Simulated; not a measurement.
# Neighbours in AgF, shell by shell

AgF (space group Pm3̄m, No. 221), with a = 2.902 Å. The picture shows the structure after relaxing cell and atoms with LDA.

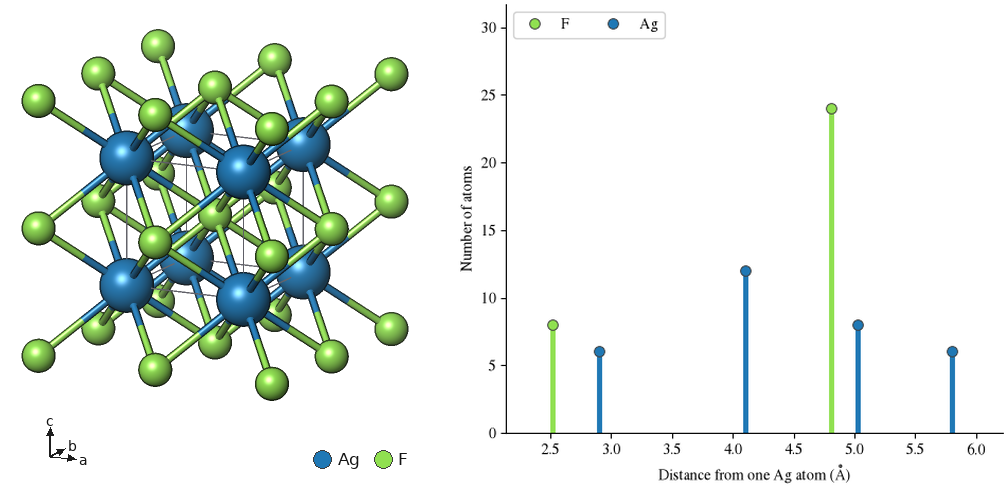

Counting outward from one Ag, the atoms come in shells: 8 F at 2.51 Å, 6 Ag at 2.90 Å, 12 Ag at 4.10 Å and 24 F at 4.81 Å. A pair distribution function has its peaks at these distances, each broadened by the atoms' motion. The nearest other Ag atoms lie 2.90 Å away, 1.15 times as far as the first shell.

| distance (Å) | element | atoms |
| --- | --- | --- |
| 2.513 | F | 8 |
| 2.902 | Ag | 6 |
| 4.104 | Ag | 12 |
| 4.813 | F | 24 |
| 5.027 | Ag | 8 |
| 5.804 | Ag | 6 |

This arrangement was built for the calculation; it isn't taken from a measured crystal.

Cost of the run (cell relaxation, LDA, AgF, 2 atoms, k-mesh 12×12×12, cutoff 420 eV): 1.4 s of wall time on 8 threads of AMD EPYC 9R45 (Zen 5), shared host.
